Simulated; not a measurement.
## Twisted 1T-MgBr2 bilayer, 21.79° (42 atoms): cheaper and dearer calculations compared

One fixed geometry of twisted 1T-MgBr2 bilayer, 21.79° (42 atoms) is solved on a ladder of settings. A setting counts as converged where the r.m.s. difference of forces stays under 1 % of the r.m.s. force.

Program: an electronic-structure code. Level of theory: Kohn-Sham DFT, PBE+D3(BJ), PAW (set soft_2), plane waves. Results are calculated unless marked as measured.

### Step 1. The structure

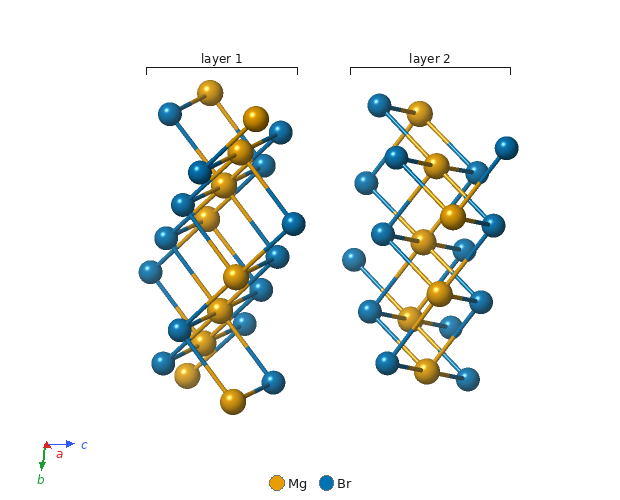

The starting structure, seen from the side, with the c axis across the page (magnesium orange, bromine blue). Some periodic images of atoms are drawn too.

The cell holds 42 atoms: 14 Mg and 28 Br. Its edges and angles: a = 10.107 Å, b = 10.107 Å, c = 21.120 Å, α = 90.0°, β = 90.0°, γ = 120.0°. It derives from MgBr2 (1T-MgBr2). 1T-MgBr2 (a = 3.82 Å) under 1T-MgBr2 (a = 3.82 Å), bilayer, commensurate cell of 7 unit cells a layer, twist 21.79 deg; facing planes 3.12 Å apart; 12 Å of vacuum; layers as built, displaced by a Gaussian of 0.01 Å. Regions: layer 1, 21 atoms (7 Mg and 14 Br); layer 2, 21 atoms (7 Mg and 14 Br). Vacuum lies along c.

What the set-up can't give: Sampling is at Γ alone, for a cell whose shortest periodic width is 9 Å.

### Step 2. Plane-wave single point

The first run fixes the reference, at a cutoff of 420 eV.

Input file input.yaml:

```yaml
crystal:
  lattice:
    - [10.1068, 0.0, 0.0]
    - [-5.0534, 8.75275, 0.0]
    - [0.0, 0.0, 21.12]
  atoms:
    - { symbol: Mg, position: [0.99863, 0.99832, 0.35479] }
    - { symbol: Br, position: [0.19041, 0.23941, 0.42566] }
    - { symbol: Br, position: [0.2402, 0.04899, 0.2841] }
    - { symbol: Mg, position: [0.14548, 0.43048, 0.35488] }
    - { symbol: Br, position: [0.33161, 0.66551, 0.42669] }
    - { symbol: Br, position: [0.38159, 0.47447, 0.28342] }
    - { symbol: Mg, position: [0.28395, 0.85701, 0.35441] }
    - { symbol: Br, position: [0.47694, 0.0958, 0.42649] }
    - { symbol: Br, position: [0.5239, 0.90445, 0.284] }
    - { symbol: Mg, position: [0.4293, 0.28535, 0.35587] }
    - { symbol: Br, position: [0.61893, 0.5223, 0.42661] }
    - { symbol: Br, position: [0.66493, 0.33068, 0.28403] }
    - { symbol: Mg, position: [0.57185, 0.71595, 0.35493] }
    - { symbol: Br, position: [0.76228, 0.95373, 0.42543] }
    - { symbol: Br, position: [0.80872, 0.76043, 0.28424] }
    - { symbol: Mg, position: [0.71403, 0.14188, 0.35593] }
    - { symbol: Br, position: [0.90458, 0.37967, 0.42627] }
    - { symbol: Br, position: [0.95287, 0.18959, 0.28491] }
    - { symbol: Mg, position: [0.85566, 0.57051, 0.35442] }
    - { symbol: Br, position: [0.05018, 0.81217, 0.42639] }
    - { symbol: Br, position: [0.09742, 0.62091, 0.28439] }
    - { symbol: Mg, position: [0.55992, 0.21272, 0.64452] }
    - { symbol: Br, position: [0.79644, 0.40296, 0.71571] }
    - { symbol: Br, position: [0.74879, 0.16369, 0.57409] }
    - { symbol: Mg, position: [0.4147, 0.49513, 0.64455] }
    - { symbol: Br, position: [0.65279, 0.68709, 0.71649] }
    - { symbol: Br, position: [0.60635, 0.44717, 0.5736] }
    - { symbol: Mg, position: [0.70117, 0.92554, 0.64481] }
    - { symbol: Br, position: [0.93815, 0.11602, 0.71582] }
    - { symbol: Br, position: [0.89057, 0.87764, 0.57526] }
    - { symbol: Mg, position: [0.98627, 0.35381, 0.6448] }
    - { symbol: Br, position: [0.2241, 0.54379, 0.71631] }
    - { symbol: Br, position: [0.17671, 0.30622, 0.57335] }
    - { symbol: Mg, position: [0.84231, 0.63862, 0.64448] }
    - { symbol: Br, position: [0.0816, 0.82945, 0.71545] }
    - { symbol: Br, position: [0.03355, 0.59054, 0.57443] }
    - { symbol: Mg, position: [0.12796, 0.06781, 0.64405] }
    - { symbol: Br, position: [0.36656, 0.25657, 0.7157] }
    - { symbol: Br, position: [0.31754, 0.01856, 0.57338] }
    - { symbol: Mg, position: [0.27304, 0.78182, 0.64469] }
    - { symbol: Br, position: [0.5108, 0.97337, 0.71638] }
    - { symbol: Br, position: [0.4623, 0.73428, 0.57377] }
kpoints:
  mp_grid: { grid: [1, 1, 1] }
hamiltonian:
  xc: pbe
  dispersion: d3bj
scf:
  occupations: { method: fixed }
output:
  forces: true
  populations: true
  dos:
    method: { smearing: { sigma: 0.1 } }
    de: 0.1
    projected:
      site_lists:
        Br: [Br]
        Mg: [Mg]
        layer_1: [0, 1, 2, 3, 4, 5, 6, 7, 8, 9, 10, 11, 12, 13, 14, 15, 16, 17, 18, 19, 20]
        layer_2: [21, 22, 23, 24, 25, 26, 27, 28, 29, 30, 31, 32, 33, 34, 35, 36, 37, 38, 39, 40, 41]
  eigenvalues: true
  write_density: true
  write_potential: true
  volumetric_format: npy
```

Run with:

```bash
dft run input.yaml --threads 4 --pin off --max-ram 8192MiB --backend cpu --events-out ev --progress --plain --runs-dir out
```

Numbers of over 12 decimals in the logs are rounded to 6 here.

What it wrote:

```text
Engine: dft, x86_64-unknown-linux-gnu
Pseudopotentials: kind: paw
Pseudopotential: Mg, paw, valence charge 10, recommended cutoff 420 eV (normal), Mg.paw
Pseudopotential: Br, paw, valence charge 7, recommended cutoff 420 eV (normal), Br.paw
[... 5 lines on functional and potentials left out ...]
Crystal: 42 atoms, lattice volume = 1868.324 Å³
Basis set: ecut = 420 eV, 36491 PW (Γ), exchange–correlation on 144×144×288 points (8 copies of the dense FFT grid, shifted against one another)
Bands: 210, of which v1, the nominal top of the filled ones, is band 168 counted from 1 (167 counted from 0)
Symmetry: 1 space group operations
Space group: P1 (ITA 1), of the structure as read, at distance tolerance 1.2e-4 Å
k-points: 1
[... 5 lines on functional and potentials left out ...]
Initial density: superposition of atomic densities (neutral atoms: chi_scale 0, normalization atom), corrected by the library's trained network
Initial wavefunctions: pseudopotential atomic-orbital guess
Functional: x = pbe(κ = 0.804, μ = 0.219515), c = pbe(β = 0.066725)
SCF iter   1: F=—  HF=-104934.106124 eV  |F-HF|=—  |Δ(HF+E_count)|=         —  Δρ=5.61e-4  dr2=5.25e-3  ethr=1.77e-3  ⟨swp⟩=5.0  Hψ=835  notcnv=0  defer=38
preconditioner: auto → Resta (q_TF=auto, 2.050 Å⁻¹)  ε∞=2.2  [insulator: Δε(μ)=4.627 eV  Ē_g=11.630 eV  n_scr=270 (ndim 8)  ℏωp=12.9 eV  f_vac=0.418  ε∞_Penn≈2.2  vacuum switching on, ρ_ref=9.8e-3 e/Å³]
SCF iter   2: F=—  HF=-104934.104673 eV  |F-HF|=—  |Δ(HF+E_count)|=   1.45e-3  Δρ=2.71e-4  dr2=1.21e-3  ethr=1.56e-6  ⟨swp⟩=3.0  Hψ=498  notcnv=0  defer=40
SCF iter   3: F=—  HF=-104934.105659 eV  |F-HF|=—  |Δ(HF+E_count)|=   9.86e-4  Δρ=7.88e-5  dr2=2.04e-4  ethr=3.61e-7  ⟨swp⟩=2.0  Hψ=289  notcnv=0  defer=40
SCF iter   4: F=—  HF=-104934.105687 eV  |F-HF|=—  |Δ(HF+E_count)|=   2.87e-5  Δρ=2.51e-5  dr2=1.15e-5  ethr=6.06e-8  ⟨swp⟩=2.0  Hψ=261  notcnv=0  defer=40
SCF iter   5: F=—  HF=-104934.106098 eV  |F-HF|=—  |Δ(HF+E_count)|=   4.10e-4  Δρ=5.80e-6  dr2=1.64e-6  ethr=3.42e-9  ⟨swp⟩=2.0  Hψ=311  notcnv=0  defer=40
SCF iter   6: F=—  HF=-104934.106098 eV  |F-HF|=—  |Δ(HF+E_count)|=   9.23e-8  Δρ=2.07e-6  dr2=1.02e-7  ethr=4.87e-10  ⟨swp⟩=2.0  Hψ=279  notcnv=0  defer=40
SCF iter   7: F=-104934.106098 eV  HF=-104934.106098 eV  |F-HF|=5.03e-9  |Δ(HF+E_count)|=   1.37e-7  Δρ=4.70e-7  dr2=4.81e-9  ethr=2.98e-11  ⟨swp⟩=30.0  Hψ=2374  notcnv=0
SCF 1 converged in 7 iterations: F = -104934.106098 eV  dr2 = 4.81e-9
  greatest PAW one-centre occupation: 1.000 electrons in one spin orbital (limit 2), on the Mg atom at site 15 (counted from 0), in its partial waves of l = 0
WARN: The output density's exchange-correlation potential varies sharply where the density is thin. Do not read a vacuum level from v_tot or v_xc, or from such a field of the output density. On a cell that repeats whose density bears no net charge and no dipole along the vacuum's axis use v_es (v_loc + v_h of the components); [...]
SCF converged after 7 iterations
Free energy (F): -104934.106098 eV
Harris-Foulkes:  -104934.106098 eV  (|F-HF|=5.03e-9)
Internal energy: -104934.106098 eV  (E = F + TS)
E sigma→0 (E₀):  -104934.106098 eV
Fermi energy:    -1.321568 eV
--- Per-component energies (eV) ---
  E_band       = -6967.174107
  E_kinetic    = 4826.616402
  E_local      = -117494.658726  (includes V_loc(G=0)·N_el)
  E_nonlocal   = 3306.912340
  E_hartree    = 53284.414169
  E_xc         = -7828.267594
  E_vxc        = -3444.889885  (∫ρ·V_xc dr)
  E_paw        = -67006.188404  (= ΣΔE_a)
  E_vpaw       = -729.977366  (= ΣTr[D̂ρ^β])
  E_aug_tail   = -0.000095  (compensation charges beyond the density's cutoff)
  E_ewald      = 25986.798451
  E_disp       = -9.732641  (pairwise vdW)
  E_smearing   = -0.000000  (= −TS)
  E_closure    = -0.000000  (closes the sum)
  Σ components = -104934.106098   (vs F -104934.106098, Δ=0.00e0)
--- Forces (eV/Å), atoms counted from 1 ---
  atom   1  Mg     0.09747216     0.09114015     0.01427793
  atom   2  Br     0.13219972    -0.17342228    -0.36695340
  atom   3  Br    -0.05282465    -0.04894435    -0.11696849
  atom   4  Mg    -0.03090436    -0.05607698     0.00216191
  atom   5  Br    -0.06105421    -0.00948915    -0.28429500
  atom   6  Br    -0.01254853     0.08005159    -0.03491149
  atom   7  Mg     0.09755758     0.05194280     0.08732413
  atom   8  Br     0.09873513    -0.00664310    -0.12409043
  atom   9  Br    -0.01182710    -0.00452683    -0.08371950
  atom  10  Mg    -0.04751578     0.00590622    -0.03200093
  atom  11  Br    -0.07871729     0.24860625    -0.48883076
  atom  12  Br     0.05535822     0.06583782    -0.09277184
  atom  13  Mg    -0.02877925    -0.14321183     0.02989140
  atom  14  Br    -0.00821182    -0.09658560     0.12298581
[...]
atom  41  Br    -0.01276823     0.00405904     0.00953821
  atom  42  Br     0.17147596     0.07512472     0.22446516
  max |Σ_I F_I| component: 1.64e-5 eV/Å
--- Band table (eV) ---
  k-point 0: bands = ["-75.6671", "-75.6539", "-75.6219", "-75.6157", [... 194 levels ...], "6.3945", "6.4167", "6.4372", "6.4830", "6.5252", "6.5688", "6.5728", "6.6232", "6.6577", "6.6586", "6.7482", "6.7772"]
--- Löwdin populations: 42 sites ---
  site symbol       q [e]
     0     Mg      8.5899
     1     Br      7.6103
     2     Br      7.6131
[...]
41     Br      7.6095
  spilling = 0.007782 (of n_electrons = 336.000000)
```

Wall time 3.9 s (4 threads of AMD EPYC 9R45, shared host); peak memory 1.6 GiB; 14 s of CPU time.

The column dr2 measures how far the density is from self-consistency, as an energy; F and HF (Harris–Foulkes) agree once it is small.

The program notes that the exchange-correlation potential is rough where the density is thin.

Read from the output:

```
free energy                                      : -104934.1061 eV
free energy per atom                             : -2498.4311 eV/atom
SCF cycles                                       : 7
r.m.s. force component                           : 0.1107 eV/Å
longest force                                    : 0.554 eV/Å
Fermi energy                                     : -1.322 eV
gap (highest filled to lowest empty level) : 4.637 eV
potential in mid-vacuum, over the Fermi level    : 7.244 eV
potential 4.5 Å over the upper face              : 7.253 eV
potential 4.5 Å under the lower face             : 7.233 eV
spilling of the projection                       : 0.007782
```

The r.m.s. force component of 0.11 eV/Å sets the scale for the differences below.

### Step 3. Isolated slab (cell lengthened by the program)

Periodic images along the normal couple through the vacuum; this run cuts them off.

Edit input.yaml of step 2 so:

```diff
@@ -7,2 +7,3 @@
     [... the 42 atom lines of step 2 ...]
+  periodic: [true, true, false]
 kpoints:
```

What it wrote:

```text
Warning: crystal.periodic: the lattice vector that does not repeat stood 0.000° off the slab's normal, 21.120 Å along it as the deck builds it. The run solves the slab on a vector along the normal, 42.093 Å long, with every atom where it was (on the deck's vector they left 11.97 Å outside them, and the widest stretch free of ions among them is 3.10 Å). [...]
crystal.periodic: the lattice vector that does not repeat stood 0.000° off the slab's normal, 21.120 Å along it as the deck builds it. The run solves the slab on a vector along the normal, 42.093 Å long, with every atom where it was (on the deck's vector they left 11.97 Å outside them, [...]
[...]
Crystal: 42 atoms, lattice volume = 3723.632 Å³
Basis set: ecut = 420 eV, 72813 PW (Γ), exchange–correlation on 144×144×576 points (8 copies of the dense FFT grid, shifted against one another)
Bands: 210, of which v1, the nominal top of the filled ones, is band 168 counted from 1 (167 counted from 0)
Symmetry: 1 space group operations
[...]
k-points: 1
[...]
SCF iter   1: F=—  HF=-104934.051937 eV  |F-HF|=—  |Δ(HF+E_count)|=         —  Δρ=3.78e-4  dr2=5.26e-3  ethr=1.77e-3  ⟨swp⟩=6.0  Hψ=854  notcnv=0  defer=40
[...]
SCF iter   7: F=—  HF=-104934.075661 eV  |F-HF|=—  |Δ(HF+E_count)|=   1.88e-6  Δρ=5.83e-6  dr2=2.65e-6  ethr=2.65e-9  ⟨swp⟩=3.0  Hψ=279  notcnv=0  defer=40
SCF iter   8: F=-104934.075661 eV  HF=-104934.075661 eV  |F-HF|=1.42e-8  |Δ(HF+E_count)|=   7.49e-7  Δρ=6.14e-7  dr2=2.84e-8  ethr=2.98e-11  ⟨swp⟩=40.0  Hψ=3195  notcnv=0
SCF 1 converged in 8 iterations: F = -104934.075661 eV  dr2 = 2.84e-8
[...]
SCF converged after 8 iterations
Free energy (F): -104934.075661 eV
[...]
Internal energy: -104934.075661 eV  (E = F + TS)
E sigma→0 (E₀):  -104934.075661 eV
Fermi energy:    -7.242374 eV
[...]
Σ components = -104934.075661   (vs F -104934.075661, Δ=0.00e0)
--- Forces (eV/Å), atoms counted from 1 ---
  atom   1  Mg     0.09748793     0.09115417     0.01757261
  atom   2  Br     0.13219721    -0.17341472    -0.36830887
  atom   3  Br    -0.05280324    -0.04895486    -0.11812984
  atom   4  Mg    -0.03091118    -0.05606758     0.00546662
[...]
atom  42  Br     0.17148684     0.07512160     0.22285042
  max |Σ_I F_I| component: 1.58e-5 eV/Å
--- Band table (eV) ---
[...]
° read free of the cell's end (the report's vacuum.weakly_bound_levels)
--- Löwdin populations: 42 sites ---
  site symbol       q [e]
     0     Mg      8.5899
     1     Br      7.6102
     2     Br      7.6133
[...]
41     Br      7.6097
  spilling = 0.007782 (of n_electrons = 336.000000)
```

Wall time 9.5 s (4 threads); peak memory 2.9 GiB; 35 s of CPU time.

The program notes that it set the height of the cell itself.

Forces differ from the reference by 1.3 meV/Å r.m.s., 1.1 % of their size; the energy by +0.72 meV/atom.

Numbers from this run:

- free energy: -104934.0757 eV
- free energy per atom: -2498.4304 eV/atom
- SCF cycles: 8
- r.m.s. force component: 0.1108 eV/Å
- longest force: 0.5552 eV/Å
- Fermi energy: -7.242 eV
- gap (highest filled to lowest empty level): 4.637 eV
- potential 4.5 Å over the upper face: 7.283 eV
- potential 4.5 Å under the lower face: 7.201 eV
- spilling of the projection: 0.007782

Length of the force by element:

| element | coordination | atoms | mean length of the force (eV/Å) | spread | least | most |
| --- | --- | --- | --- | --- | --- | --- |
| Br | all | 28 | 0.177 | 0.131 | 0.0154 | 0.555 |
| Mg | all | 14 | 0.112 | 0.0315 | 0.0558 | 0.153 |

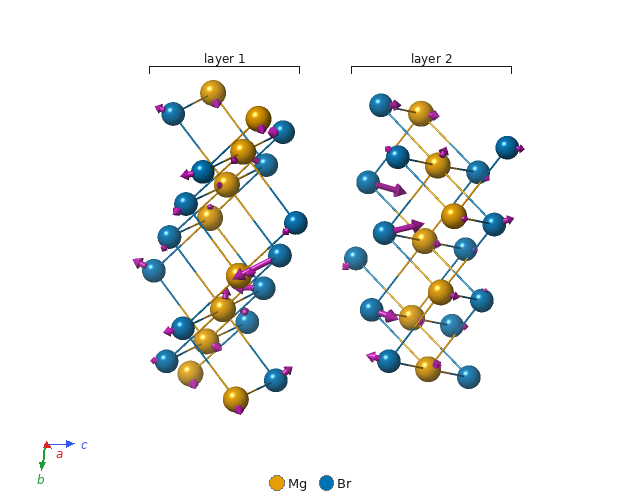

Forces as arrows; the longest in the cell is 0.555 eV/Å. Some periodic images of atoms are drawn too.

Löwdin charges by element (they lack the spilled electrons, 0.062 e an atom on average):

| element | coordination | atoms | mean charge (e) | spread | least | most |
| --- | --- | --- | --- | --- | --- | --- |
| Br | all | 28 | -0.611 | 0.0022 | -0.615 | -0.606 |
| Mg | all | 14 | 1.41 | 5.0e-4 | 1.41 | 1.41 |

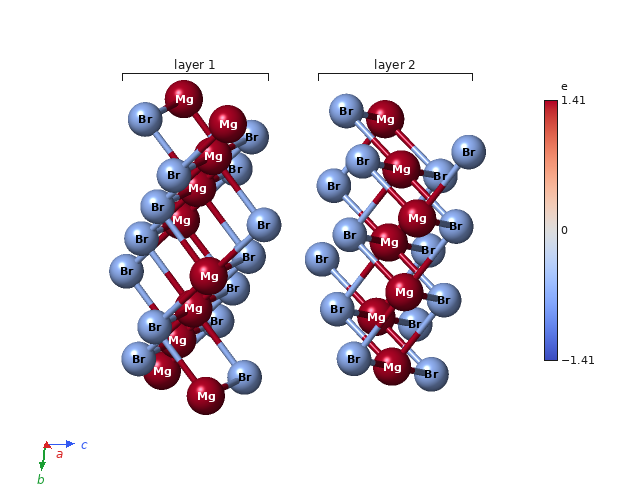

Atoms coloured by Löwdin charge. Some periodic images of atoms are drawn too.

By region:

| region | atoms | mean length of the force (eV/Å) |
| --- | --- | --- |
| layer 1 | 21 | 0.168 |
| layer 2 | 21 | 0.143 |

Density of states as counts of states in windows of 1 eV (from the Fermi level), total and the larger projections:

| from (eV) | to (eV) | total | Br p | layer 1 | layer 2 | Mg s | Br s |
| --- | --- | --- | --- | --- | --- | --- | --- |
| -14 | -13 | 42.9 | 0.3 | 22.9 | 19.9 | 2.8 | 39.7 |
| -13 | -12 | 13.1 | 0.0 | 5.0 | 8.0 | 0.1 | 13.0 |
| -12 | -4 | 0.0 | 0.0 | 0.0 | 0.0 | 0.0 | 0.0 |
| -4 | -3 | 23.1 | 18.0 | 11.9 | 11.1 | 4.2 | 0.9 |
| -3 | -2 | 30.2 | 28.3 | 14.6 | 15.0 | 0.9 | 0.4 |
| -2 | -1 | 48.4 | 47.0 | 24.2 | 23.2 | 0.3 | 0.1 |
| -1 | 0 | 63.8 | 63.0 | 31.1 | 32.0 | 0.1 | 0.1 |
| 0 | 1 | 2.5 | 2.5 | 1.1 | 1.4 | 0.0 | 0.0 |
| 1 | 4 | 0.0 | 0.0 | 0.0 | 0.0 | 0.0 | 0.0 |
| 4 | 5 | 2.0 | 0.3 | 1.0 | 0.9 | 1.2 | 0.4 |

With fixed occupations the program's Fermi level is the highest filled level; weight inside the gap is the broadening of levels at its edges.

The stored curve holds about 224 of the 336 electrons; the rest, give or take the few that broadening carries across the Fermi level, lie in deeper levels below its range.

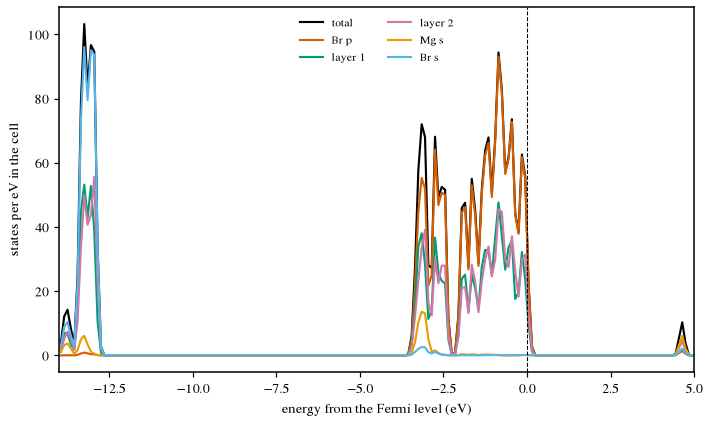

Total and projected density of states, with the broadening of the input.

The levels nearest the highest filled one (over half full), pooled over k-points and spins:

| level less the highest filled one (eV) | occupation |
| --- | --- |
| -0.149 | 2 |
| -0.116 | 2 |
| -0.1 | 2 |
| -0.0678 | 2 |
| -0.0205 | 2 |
| 0 | 2 |
| 4.64 | 0 |
| 5.22 | 0 |
| 5.93 | 0 |
| 5.99 | 0 |
| 6.00 | 0 |
| 6.01 | 0 |

Planar average of the electrostatic potential energy along the normal, with the Fermi level as zero, after a running mean with a triangular window 4 Å wide at its base:

| height (Å) | potential energy (eV) |
| --- | --- |
| 0.0 | 7.20 |
| 1.6 | 7.20 |
| 3.4 | 7.05 |
| 5.0 | 2.61 |
| 6.7 | -3.42 |
| 8.3 | -3.38 |
| 10.1 | 1.88 |
| 11.7 | -0.55 |
| 13.4 | -3.82 |
| 15.1 | -2.26 |
| 16.8 | 5.39 |
| 18.4 | 7.26 |
| 20.2 | 7.28 |
| 21.8 | 7.28 |
| 23.5 | 7.28 |
| 25.1 | 7.28 |
| 26.9 | 7.28 |
| 28.5 | 7.28 |
| 30.3 | 7.28 |
| 31.9 | 7.23 |
| 33.6 | 7.20 |
| 35.2 | 7.20 |
| 37.0 | 7.20 |
| 38.6 | 7.20 |
| 40.3 | 7.20 |
| 41.9 | 7.20 |

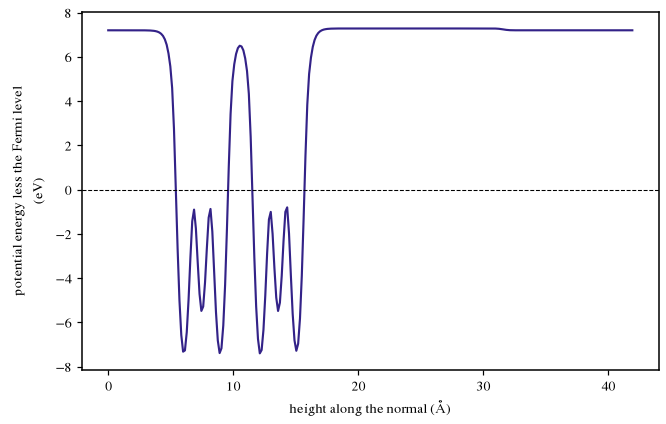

Planar average of the electrostatic potential energy; the dashed line is the Fermi level.

(Part 1 of 4 ends here.)

[Logs are printed without paths, hosts, clocks, repeated set-up lines and the standing remarks that a program may print on its own settings, such as how far it seeks lower states.]

[Hosts, paths, dates, database ids (printed as entryN), source tags and the programs' standing remarks are cut or masked in the printed files.]
